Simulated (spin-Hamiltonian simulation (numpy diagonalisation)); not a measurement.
# Zero-field µSR signal of a muon near ¹⁹F

Without an applied field, a muon's spin precesses in the fields of nearby nuclear moments. The curve is computed for a muon at rest with two ¹⁹F nuclei at 1.28 Å, 168° apart, and a third at 2.28 Å, averaged over a powder.

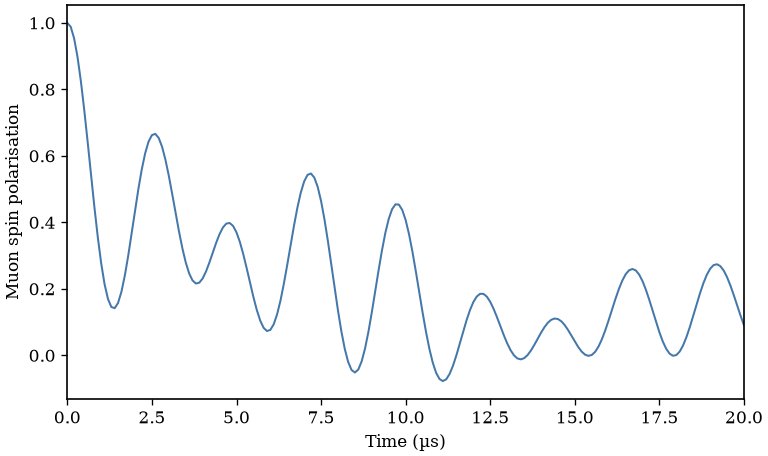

The polarisation first falls to 0.14 at 1.4 µs. Several frequencies overlap in the signal; the strongest parts are near 0.42 MHz. They scale with the dipolar frequency (μ₀/4π) h γ_μ γ_n / r³, 0.172 MHz for the nearest ¹⁹F nuclei, and so with 1/r³: with all distances 1 % longer the oscillation would be about 3 % slower.
